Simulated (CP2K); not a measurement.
**MNDO run of C2H8ClNSi (SMILES CNC[SiH2]Cl)**

What is the vertical electron affinity of C2H8ClNSi at MNDO? 

Program for the calculation: CP2K 2026.2.

3 further runs of the same task are left out: 1 that didn't finish, 2 set aside as unsound or not needed.

**1. The molecule**

The species is C2H8ClNSi (13 atoms), meant as a singlet with charge 0. As SMILES, `CNC[SiH2]Cl`. The shape comes from a force field and isn't a relaxed structure. This is one conformer, not always the lowest.

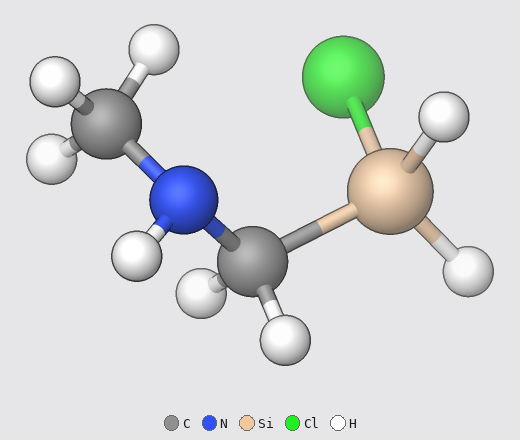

Viewed from a chosen angle; carbon grey, nitrogen blue, silicon light orange, chlorine green, hydrogen white.

**2. Energy and forces at MNDO**

File molecule.xyz:

```xyz
13

C     -1.526400    -0.616600     0.533200
N     -0.204000    -0.577400     1.017500
C      0.768100    -0.467100    -0.075200
Si     1.215500     1.278700    -0.683900
Cl    -0.279200     1.823900    -2.067000
H     -1.739500    -1.350300    -0.214900
H     -1.823200     0.393300     0.087600
H     -2.219100    -0.729900     1.352400
H     -0.047500    -1.439500     1.554600
H      1.751000    -0.829200     0.378200
H      0.548200    -1.144800    -0.868000
H      2.458900     1.311700    -1.388600
H      1.117600     2.312400     0.388900
```

File gas.inp:

```
&GLOBAL
    PROJECT_NAME gas
    RUN_TYPE ENERGY_FORCE
    PRINT_LEVEL MEDIUM
&END GLOBAL

&FORCE_EVAL
    METHOD QS
    &DFT
        &QS
            METHOD MNDO
            EPS_DEFAULT 1.0E-10
            &SE
                &COULOMB
                    CUTOFF [angstrom] 50
                    RC_RANGE [angstrom] 0
                &END COULOMB
                &EXCHANGE
                    CUTOFF [angstrom] 50
                    RC_RANGE [angstrom] 0
                &END EXCHANGE
            &END SE
        &END QS
        &POISSON
            PERIODIC NONE
            POISSON_SOLVER ANALYTIC
        &END POISSON
        # SCF settings
        &SCF
            SCF_GUESS ATOMIC
            EPS_SCF 1.0E-07
            MAX_SCF 40
            &OT
                MINIMIZER DIIS
                PRECONDITIONER FULL_ALL
            &END OT
            &OUTER_SCF
                EPS_SCF 1.0E-07
                MAX_SCF 8
            &END OUTER_SCF
        &END SCF
        &PRINT
            &MOMENTS
                PERIODIC F
                REFERENCE COM
                MAX_MOMENT 1
            &END MOMENTS
            &MO_CUBES
                NLUMO 3
                NHOMO -1
                WRITE_CUBE F
            &END MO_CUBES
            &HIRSHFELD OFF
            &END HIRSHFELD
        &END PRINT
    &END DFT
    &SUBSYS
        # box in angstrom
        &CELL
            ABC 12.7 11.8 11.6
            PERIODIC NONE
        &END CELL
        &TOPOLOGY
            COORD_FILE_NAME molecule.xyz
            COORD_FILE_FORMAT XYZ
            &CENTER_COORDINATES
            &END CENTER_COORDINATES
        &END TOPOLOGY
    &END SUBSYS
    &PRINT
        &FORCES ON
        &END FORCES
    &END PRINT
&END FORCE_EVAL
```

Run with:

```
$ OMP_NUM_THREADS=1 cp2k.psmp -i gas.inp > gas.out 2>&1
```

The log of the run:

```text
CP2K| version string:                                       CP2K version 2026.2
[...]
 GLOBAL| Method name                                                        CP2K
[...]
 GLOBAL| Run type                                                   ENERGY_FORCE
[...]
                             - Atoms:                                         13
[...]
                             - Spherical basis functions:                     28
[...]
 Number of electrons:                                                         32
[...]
     1 OT DIIS     0.15E+00    0.0     0.31115921       -31.5031397574 -3.15E+01
[...]
    10 OT DIIS     0.15E+00    0.0     0.00000010       -37.4918097255 -1.55E-12
  *** SCF run converged in    10 steps ***
  Core-core repulsion energy [eV]:                           2346.88443469838421
  Core Hamiltonian energy [eV]:                             -1614.07848931715785
  Two-electron integral energy [eV]:                        -3506.01994259682806
  Electronic energy [eV]:                                   -3367.08846061557142
  Total energy [eV]:                                        -1020.20402591718744
  Atomic reference energy [eV]:                              1018.52804697247780
  Heat of formation [kcal/mol]:                               -38.64899568188555
[...]
 SE_DIPOLE| Moment [Debye]         -2.36956864       1.93969008      -1.28629935
 SE_DIPOLE| Derivative [a.u.]       0.00000000       0.00000000       0.00000000
 *** WARNING in qs_scf_post_se.F:140 :: Printing of MO cube files not ***
 *** implemented for Semi-Empirical method.                           ***
 ENERGY| Total FORCE_EVAL ( QS ) energy [hartree]            -37.491809725487506
 FORCES| Atomic forces [hartree/bohr]
 FORCES|   Atom     x               y               z               |f|
 FORCES|      1 -4.68065339E-02  4.97236938E-02 -1.28509789E-02   6.94870132E-02
 FORCES|      2  4.73791069E-02  3.26989085E-04  1.27243958E-02   4.90591168E-02
 FORCES|      3  4.54305078E-02  3.23806857E-02  3.53162580E-02   6.60278572E-02
 FORCES|      4 -5.22329761E-03  4.96727060E-04  3.11395021E-02   3.15784446E-02
 FORCES|      5  1.80232758E-03  1.62869263E-03 -3.08780826E-03   3.92881461E-03
 FORCES|      6 -8.43234876E-03 -2.82908763E-02 -2.51377800E-02   3.87735241E-02
 FORCES|      7  5.53774340E-03 -1.12262892E-02  2.82617461E-03   1.28329043E-02
 FORCES|      8 -2.01059788E-02 -8.84017872E-03  2.38188749E-02   3.23996596E-02
 FORCES|      9  5.28648640E-03  9.81749097E-03 -6.53709586E-03   1.29253120E-02
 FORCES|     10 -7.45029982E-03  3.59690250E-03 -9.39458827E-03   1.25181054E-02
 FORCES|     11 -4.16415769E-03 -1.94669942E-02 -3.22304439E-02   3.78827875E-02
 FORCES|     12 -1.90519223E-02 -2.18928178E-03  1.21386756E-02   2.26961703E-02
 FORCES|     13  5.79836691E-03 -2.79575615E-02 -2.87251857E-02   4.05016370E-02
[...]
```

Run time: 1.5 s. Hardware: 1 thread of AMD EPYC 7R43 (Zen 3), shared host; peak memory 0.18 GiB.

**3. The doublet anion, same level**

molecule.xyz is that of step 2.

File molecule.inp:

```
&GLOBAL
    PROJECT_NAME molecule
    RUN_TYPE ENERGY_FORCE
    PRINT_LEVEL MEDIUM
&END GLOBAL

&FORCE_EVAL
    METHOD Quickstep
    &DFT
        CHARGE -1
        MULTIPLICITY 2
        UKS T
        &QS
            METHOD MNDO
            EPS_DEFAULT 1.0E-10
            &SE
                &COULOMB
                    CUTOFF [angstrom] 50
                    RC_RANGE [angstrom] 0
                &END COULOMB
                &EXCHANGE
                    CUTOFF [angstrom] 50
                    RC_RANGE [angstrom] 0
                &END EXCHANGE
            &END SE
        &END QS
        # no periodic images
        &POISSON
            PERIODIC NONE
            POISSON_SOLVER ANALYTIC
        &END POISSON
        # SCF settings
        &SCF
            SCF_GUESS ATOMIC
            EPS_SCF 1.0E-07
            MAX_SCF 100
            &DIAGONALIZATION
                ALGORITHM STANDARD
            &END DIAGONALIZATION
            &MIXING
                METHOD DIRECT_P_MIXING
                ALPHA 0.4
            &END MIXING
        &END SCF
        &PRINT
            &MOMENTS
                PERIODIC F
                REFERENCE COM
                MAX_MOMENT 1
            &END MOMENTS
            &MO ON
                ENERGIES T
                OCCUPATION_NUMBERS T
                NDIGITS 6
                &EACH
                    QS_SCF 0
                &END EACH
                ADD_LAST NUMERIC
            &END MO
            &HIRSHFELD OFF
            &END HIRSHFELD
        &END PRINT
    &END DFT
    # atoms, cell and kinds
    &SUBSYS
        # vacuum box
        &CELL
            ABC [angstrom] 12.7 11.8 11.6
            PERIODIC NONE
        &END CELL
        &TOPOLOGY
            COORD_FILE_NAME molecule.xyz
            COORD_FILE_FORMAT XYZ
            &CENTER_COORDINATES
            &END CENTER_COORDINATES
        &END TOPOLOGY
    &END SUBSYS
    &PRINT
        &FORCES ON
        &END FORCES
    &END PRINT
&END FORCE_EVAL
```

Run with:

```
$ OMP_NUM_THREADS=1 cp2k.psmp -i molecule.inp -o molecule.out
```

The log of the run:

```text
CP2K| version string:                                       CP2K version 2026.2
[...]
 GLOBAL| Method name                                                        CP2K
[...]
 GLOBAL| Run type                                                   ENERGY_FORCE
[...]
                             - Atoms:                                         13
[...]
                             - Spherical basis functions:                     28
[...]
 Number of electrons:                                                         17
[...]
     1 P_Mix/Diag. 0.40E+00    0.0     0.40572250       -29.9946461493 -3.00E+01
[...]
    49 DIIS/Diag.  0.52E-07    0.0     0.00000010       -37.4876708097  7.82E-14
  *** SCF run converged in    49 steps ***
  Core-core repulsion energy [eV]:                           2346.88443469838421
  Core Hamiltonian energy [eV]:                             -1643.24980007183581
  Two-electron integral energy [eV]:                        -3447.45206983586058
  Electronic energy [eV]:                                   -3366.97583498976610
  Total energy [eV]:                                        -1020.09140029138200
  Atomic reference energy [eV]:                              1018.52804697247780
  Heat of formation [kcal/mol]:                               -36.05178684512383
[...]
 SE_DIPOLE| Moment [Debye]          0.39017402       4.51117949      -2.78431432
 SE_DIPOLE| Derivative [a.u.]       0.00000000       0.00000000       0.00000000
 ENERGY| Total FORCE_EVAL ( QS ) energy [hartree]            -37.487670809715254
 FORCES| Atomic forces [hartree/bohr]
 FORCES|   Atom     x               y               z               |f|
 FORCES|      1 -4.03020355E-02  5.32011800E-02 -1.29060683E-02   6.79793072E-02
 FORCES|      2  4.29884549E-02 -1.31835227E-03  1.57119371E-02   4.57887571E-02
 FORCES|      3  4.75212361E-02  3.47106828E-02  3.73107104E-02   6.96791826E-02
 FORCES|      4  2.27913612E-03 -4.46454726E-03  3.44644484E-02   3.48270706E-02
 FORCES|      5 -2.09382252E-02  9.84716378E-03 -2.29905829E-02   3.26181362E-02
 FORCES|      6 -9.65190437E-03 -2.96532316E-02 -2.50915506E-02   4.00257331E-02
 FORCES|      7  5.97348288E-03 -1.19733242E-02  2.81526862E-03   1.36736508E-02
 FORCES|      8 -2.20734707E-02 -1.00531556E-02  2.48137477E-02   3.46990796E-02
 FORCES|      9  3.81847236E-03  6.97786967E-03 -7.42349473E-03   1.08802422E-02
 FORCES|     10 -5.53286623E-03  1.00719483E-03 -7.57934096E-03   9.43787368E-03
 FORCES|     11 -4.81743596E-03 -2.10025597E-02 -3.16554791E-02   3.82934010E-02
 FORCES|     12 -7.32821099E-03 -3.73534139E-03  1.20690552E-02   1.46053944E-02
 FORCES|     13  8.06336657E-03 -2.35435790E-02 -1.95386507E-02   3.16397988E-02
[...]
```

Wall time 1.1 s (1 thread of AMD EPYC 7R43 (Zen 3), shared host); peak memory 0.18 GiB.

**4. Summary of results**

Level: MNDO.

| quantity | value |
| --- | --- |
| singlet C2H8ClNSi: total energy | -37.49181 Eh |
| singlet C2H8ClNSi: dipole moment | 3.32 D |
| singlet C2H8ClNSi: heat of formation at this unrelaxed shape | -38.6 kcal/mol |
| singlet C2H8ClNSi: largest force on an atom | 3.573 eV/Å |
| doublet anion: total energy | -37.48767 Eh |
| doublet anion: HOMO energy (highest over α and β) | -0.09 eV |
| doublet anion: heat of formation at this unrelaxed shape | -36.1 kcal/mol |
| doublet anion: largest force on an atom | 3.583 eV/Å |
| vertical electron affinity (to the doublet anion) | -0.113 eV |

In words: The anion lies 0.11 eV (10.9 kJ/mol) above the neutral: the electron isn't bound at this level. The largest force (singlet C2H8ClNSi) is 3.57 eV/Å: the shape isn't a stationary point for this species at this level.
